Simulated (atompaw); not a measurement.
# Pseudopotential generation, with input and output: S

System: sulfur (S, Z = 16), core [Ne], reference valence 3s2 3p2.5 (an ion of charge +1.5), valence charge 6.
Method: PAW (atompaw) potential, LDA (PW92), scalar-relativistic, made with atompaw 4.2.0.5.

## Input file
```
S 16
LDA-PW scalarrelativistic loggrid 1500 logderivrange -4 5 226
3 3 0 0 0 0
3 1 2.5
0 0 0
c
c
v
c
v
1
1.58 1.42 1.38 1.28
y
-2.1
n
y
1.75
n
custom rrkj gramschmidtortho besselshape
2 0.5 troulliermartins
1.58
1.58
1.48
1.58
```

The lines that ask for output files, and the closing END, are left off the end of the input.

Hardware: 1 CPU thread, shared host.

Launched with:
```bash
atompaw < S.input > S.log
```

## The program's output
```
 Completed calculations for S (AE)

 Exchange-correlation type: LDA, Perdew-Wang correlation

 Radial integration grid is logarithmic
 r0 =   4.9965115E-04 h =   7.9944185E-03   n =      1500 rmax =   8.0000000E+01

 Scalar relativistic calculation

 AEatom converged in  20 iterations
   nz     =  16.00
   delta  =       8.317585039708E-17

 All Electron Orbital energies:
  n  l      occupancy      energy
  1  0      2.0000000E+00 -1.7758110E+02
  2  0      2.0000000E+00 -1.6848714E+01
  3  0      2.0000000E+00 -2.4518219E+00
  2  1      6.0000000E+00 -1.2863069E+01
  3  1      2.5000000E+00 -1.6403843E+00

 Total energy
   Total                    :     -794.07334882973691

 ---
 Completed calculations for S (SC)

 Exchange-correlation type: LDA, Perdew-Wang correlation

 Radial integration grid is logarithmic
 r0 =   4.9965115E-04 h =   7.9944185E-03   n =      1500 rmax =   8.0000000E+01

 Scalar relativistic calculation

 SCatom converged in   1 iterations
   nz     =  16.00
   delta  =       8.972955072115E-18

 Valence Electron Orbital energies:
  n  l      occupancy      energy
   3  0      2.0000000E+00 -2.4518219E+00
   3  1      2.5000000E+00 -1.6403843E+00

 Total energy
   Total                    :     -794.07334883051112
   Valence                  :      -61.90228946111644

 PAW parameters:
       lmax =            1
         rc =    1.5911449684286583
        irc =         1010
   rc_shape =    1.4226122807542150
    rc_vloc =    1.3888874559072977
    rc_core =    1.2821378877285861
   Vloc: Norm-conserving Troullier-Martins with l= 2;e=   5.0000E-01
   Projector type: RRKJ pseudization + Gram-Schmidt ortho.
   Bessel compensation charge shape zeroed at   1.4226E+00

 Number of basis functions     4
 No.   n  nodes  l      Energy         Cp coeff         Occ
  1    3    2    0   -0.2451822E+01  0.1000000E+01  0.2000000E+01
  2  999    3    0   -0.2100000E+01  0.1927986E-03  0.0000000E+00
  3    3    1    1   -0.1640384E+01  0.1000000E+01  0.2500000E+01
  4  999    2    1    0.1750000E+01  0.1429921E-01  0.0000000E+00

 Eigenvalues of overlap operator (in the basis of projectors):
    1        7.06622643E-02
    2        1.51028599E-01
    3        1.14330855E+00
    4        4.10507373E+00

 Orbital leakage outside PAW augmentation regions
   orb  is_core?  %out_of_sphere
   1 0    T           0.00
   2 0    T           0.03
   3 0    F          46.35
   2 1    T           0.05
   3 1    F          58.50

 Summary of PAW energies
   Total valence energy     :    -61.90188691493584
   Smooth energy            :     25.28922131211029
   One center               :    -87.19110822704613
   Smooth kinetic           :      6.68034040273165
   Vloc energy              :     -2.63153435070290
   Smooth exch-corr         :     -4.39206096621828
   One-center xc            :    -43.01844420928816
```

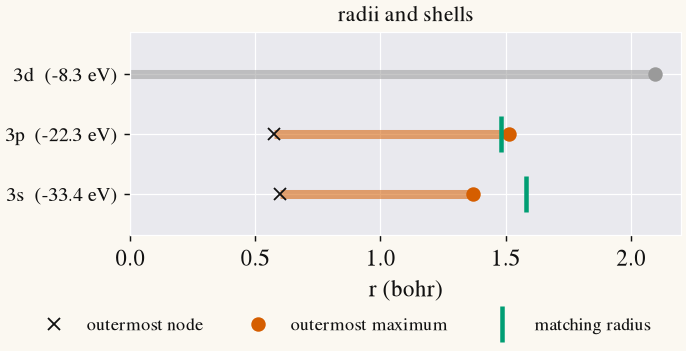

*Outer shells of the all-electron reference atom: each bar runs from the outermost node (or the nucleus) to the outermost maximum of u(r); the tick is the radius chosen for the pseudo-wave. Shells without a tick have no pseudo-wave of their own. Levels, nodes and maxima are from ld1.x, scalar-relativistic.*

- Radii against the shells: 3s: 1.58 bohr, outside the maximum; 3p: 1.48 bohr, between node and maximum.

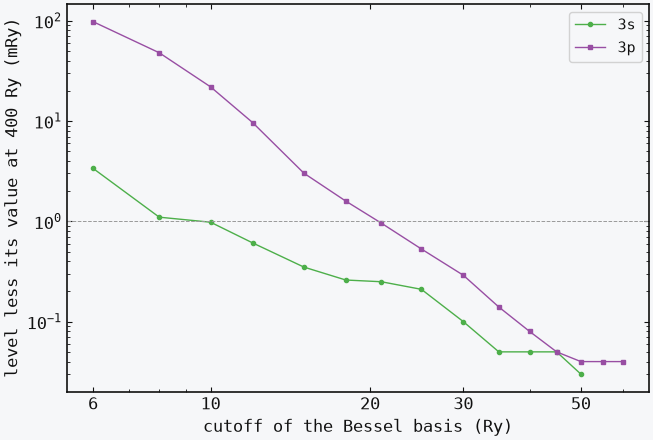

*The pseudo-atom Hamiltonian at the reference potential is diagonalised in spherical Bessel functions (20 bohr box) up to the cutoff. Curves: distance of each valence level from its value at 400 Ry.*

- Hardest occupied shell: 3p: its level needs 21 Ry to come within 1 mRy, against 10 Ry for 3s.
- Cutoffs from which each level stays within 1 mRy: 3s: 10 Ry; 3p: 21 Ry.
- Cutoffs for 10 and 1 mRy in the occupation-weighted sum of levels: 15 Ry and 30 Ry, on the ladder of cutoffs that was run.

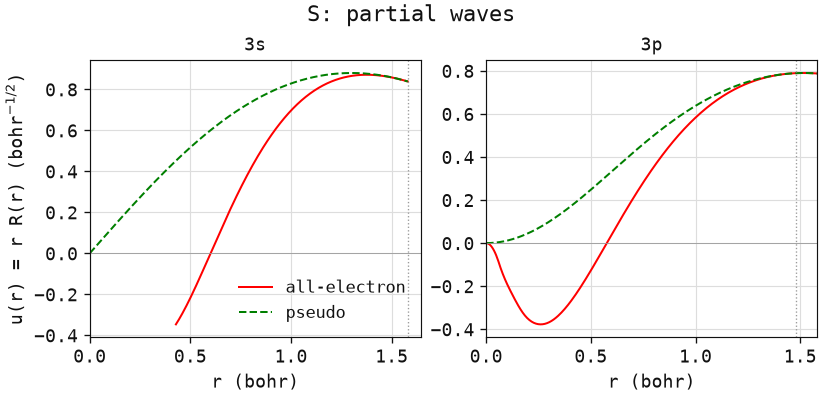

*Partial waves u(r) = r R(r), all-electron (solid) and pseudo (dashed). Dotted lines mark the matching radii. The innermost oscillations of some all-electron curves aren't drawn.*

Pseudo-waves: 3s has no node; 3p has no node.

## Summary

- outcome: generated
- cutoffs needed: 15 Ry and 30 Ry (the cutoffs, on a coarse ladder, from which the occupation-weighted sum of valence levels, in a spherical-Bessel basis at the reference potential, stays within 10 and 1 mRy of its value at 400 Ry); ghost states and empty shells don't enter this sum
- ghost test: no ghost state below the valence levels in the s, p, d, f channels (spherical-Bessel basis up to 400 Ry, 20 bohr box)
- lowest eigenvalue of the overlap operator S in a Bessel basis (separate test): 0.36 (s channel)
- overlap eigenvalues printed by atompaw (projector basis): 0.0707, 0.151, 1.14, 4.11
- share of each valence orbital outside the PAW sphere: 3s 46 %, 3p 58 %
- range over which the phases arctan(r u′/u) at the test radius agree within 0.05 rad (a looser test near the poles than one of phase shifts): s: up to about 3.8 Ry; p: over the whole range computed
- valence energy, all-electron and PAW: −61.9023 and −61.9019 Ry
- wall time: 0.76 s
